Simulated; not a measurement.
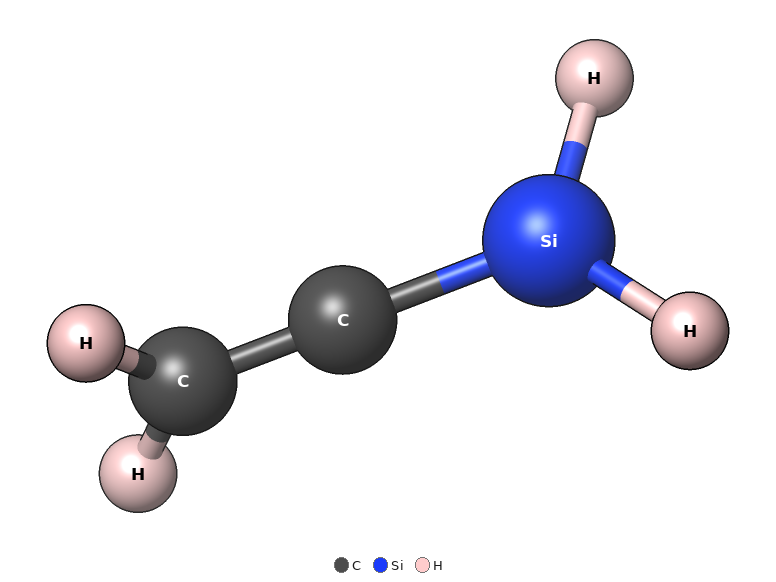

The geometry was computed by an optimisation with PBE0-D4/def2-TZVP. No frequency run is at hand to confirm it as a minimum. Level of theory: RKS PBE0-D4/def2-TZVP.

Q: Give the dipole moment at this level.

A: 0.13 D.

Q: Estimate the dispersion correction.

A: −9.5 kJ/mol.

The PBE0-D4/def2-TZVP run behind this (7 atoms in its input) took 13 s on 2 threads of Arm Neoverse V1. The host was shared, and the program was a development build.
